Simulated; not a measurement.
## Ni(100): dipole of the cell against applied field, fitted and tested on a withheld row

System: Ni(100), 7 Ni in the cell. Cell as run: a = 2.489, b = 2.489, c = 28.560 Å, angles 90.0, 90.0, 90.0°, 7 atoms. From the study “How Ni(100) screens a field”.

Method: plane-wave DFT, PBE, built-in PAW; screening of a field by a metal slab. The program's warnings: xc potential rough in thin density. The atoms are held at bulk positions with the tabulated experimental lattice constant.

Computed values, one withheld:

```
applied field (V/Å)  dipole of the cell (e·Å)
               -0.2                   -0.0942
               -0.1                   -0.0471
              -0.05                         ?
                  0                    0.0000
               0.05                    0.0235
                0.1                    0.0471
                0.2                    0.0942
                0.4                    0.1885
```

Q: Choose a law, fit it, and give the withheld dipole of the cell (applied field = -0.05 V/Å).

**Law.** In a weak field the induced dipole is proportional to the field, so the points should lie on a straight line whose intercept is the permanent dipole. In symbols, p = c0 + c1 F, with dipole of the cell in e·Å.

**Fit.** Least squares on 7 rows: the means are 0.0642857 for F and 0.0302857 for the value; the sums about the means are Sxx = 0.233571 and Sxy = 0.110046. So c1 = Sxy/Sxx = 0.471147 and c0 = 0.0302857 − c1 × 0.0642857 = -2.2936e-6.

```
applied field (V/Å)  computed       fit  computed − fit
               -0.2   -0.0942  -0.09423         0.00003
               -0.1   -0.0471  -0.04712         0.00002
                  0    0.0000   0.00000         0.00000
               0.05    0.0235   0.02356        -0.00006
                0.1    0.0471   0.04711        -0.00001
                0.2    0.0942   0.09423        -0.00003
                0.4    0.1885   0.18846         0.00004
```

The slope, 0.471 e Å²/V, is the response of the cell; times 14.40 eV Å it is a polarisability volume α of 6.78 Å³. Over the cell's area of 6.195 Å², 4πα/A = 13.8 Å, which in a slab model is d (1 − 1/ε).

**Prediction.** At applied field = -0.05 V/Å the law predicts -0.02356 e·Å. The computed value is -0.0235 e·Å, within one unit of its last digit of the prediction. The row lies between fitted rows, so this is an interpolation. The miss is of the size of the rounding of the printed values.

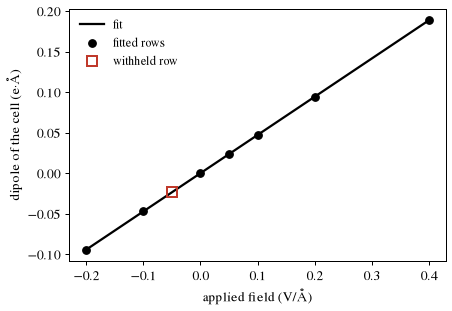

The rows, the fitted law and the withheld row.

Measured cost of this study's runs, whether or not they are used above (SCF, PBE, spin-polarised, Ni, 7 atoms, k-mesh 20×20×1, cutoff 420 eV): 8 runs, 2.6 to 3.1 min each, on 4 threads of Arm Neoverse V1, shared host.

[Logs are printed without paths, hosts, clocks, repeated set-up lines and the standing remarks that a program may print on its own settings, such as how far it seeks lower states.]

[Hosts, paths, dates, database ids (printed as entryN), source tags and the programs' standing remarks are cut or masked in the printed files.]

[Maps of the electrostatic potential energy from the program leave out the sawtooth potential of an applied field or a dipole correction, so their vacuum need not be flat; planar profiles and work functions include it.]
